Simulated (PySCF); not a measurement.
# C3H15BN2Si: what the fields show

Input

```
{"job": {"kind": "nmr", "xc": "PBE0", "basis": "pcSseg-1"}, "charge": 0, "multiplicity": 1}
C      2.471333    -1.064876    -0.152940
C      1.609033     0.179707     0.069125
B      0.129712    -0.098647     0.689446
N     -0.713056     1.140694     0.846813
Si    -0.892873     2.464034    -0.210301
N     -0.669703    -0.964326    -0.494503
C     -1.998254    -1.431354    -0.118431
H      3.485744    -0.796745    -0.447377
H      2.066140    -1.704841    -0.938745
H      2.529314    -1.650377     0.762351
H      2.149550     0.838799     0.751216
H      1.533756     0.729108    -0.874512
H      0.120581    -0.785009     1.663343
H     -1.041495     1.295137     1.785541
H      0.197438     3.451578    -0.258992
H     -2.141142     3.142447     0.162345
H     -1.042614     1.920232    -1.582126
H     -0.735192    -0.292284    -1.254298
H     -0.070546    -1.733926    -0.776803
H     -2.523454    -1.897339    -0.954591
H     -1.907342    -2.147917     0.695110
H     -2.567341    -0.574711     0.236693
```

Run with:

```sh
OMP_NUM_THREADS=1 python probes_run.py task.json out
```

Geometry: GFN2-xTB.

Computed with PySCF, PBE0/pcSseg-1, SCF density, gas phase, non-relativistic.

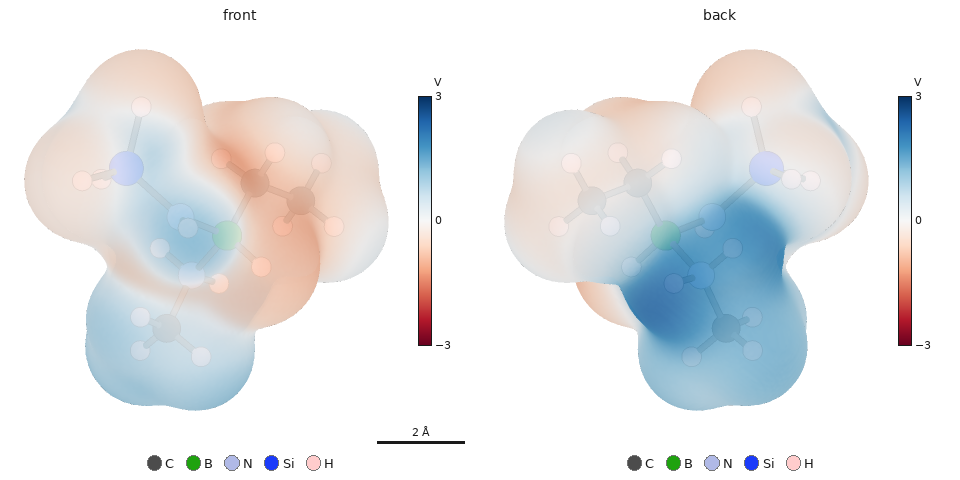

Figure 1. The molecular electrostatic potential painted on the density surface at 0.002 e/bohr³, seen from the front and from behind; red is negative and blue positive.

Describe the electrostatic potential map.

The most negative region (about −1.1 V) lies over N4, the most positive (about +2.2 V) over H19. N4 is a likely acceptor of a hydrogen bond.

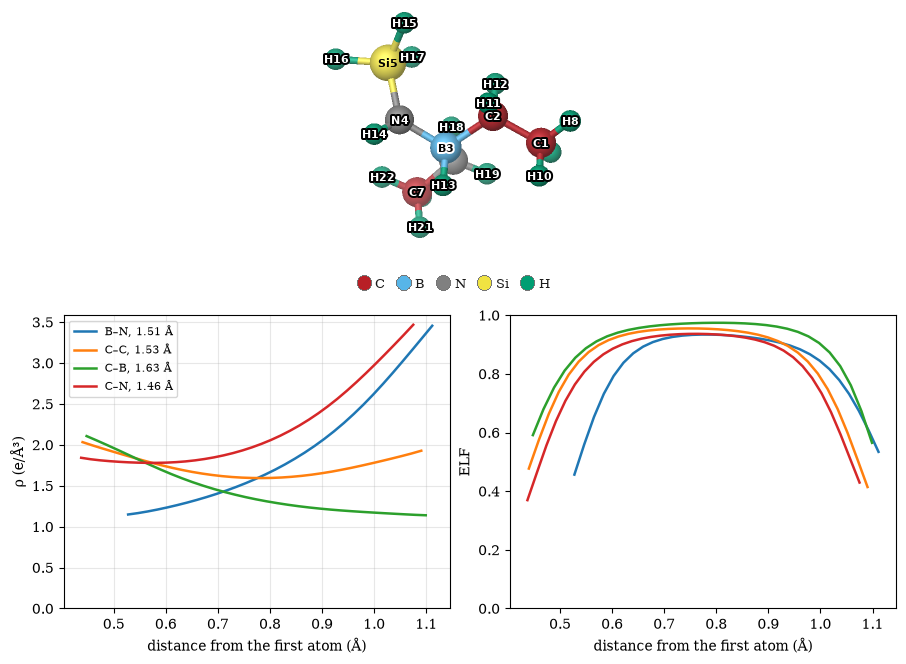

Figure 2. Total electron density and electron localisation function along straight lines between neighbouring atoms. The curves leave out the atomic cores. The structure is drawn too.

What can be read from the curves?

B–N (1.51 Å): ρ is about 1.5 e/Å³ halfway; the ELF peaks at about 0.95 between the atoms, as expected for a shared but strongly polarised pair.
C–C (1.53 Å): the density is about 1.6 e/Å³ at the midpoint; the ELF peaks at about 0.95 between the atoms: localised, covalent bonding.
C–B (1.63 Å): ρ at the midpoint is about 1.3 e/Å³; the ELF peaks at about 1 between the atoms: a covalent bond.
C–N (1.46 Å): ρ is about 1.9 e/Å³ halfway; the ELF peaks at about 0.95 between the atoms, as expected for a shared electron pair.

Time and hardware: the PBE0/pcSseg-1 NMR shielding run behind this (22 atoms in its input) needed 72 s (wall time) on one thread of Arm Neoverse N1, with a peak memory of 0.91 GiB. The host was shared, so the time is rough.
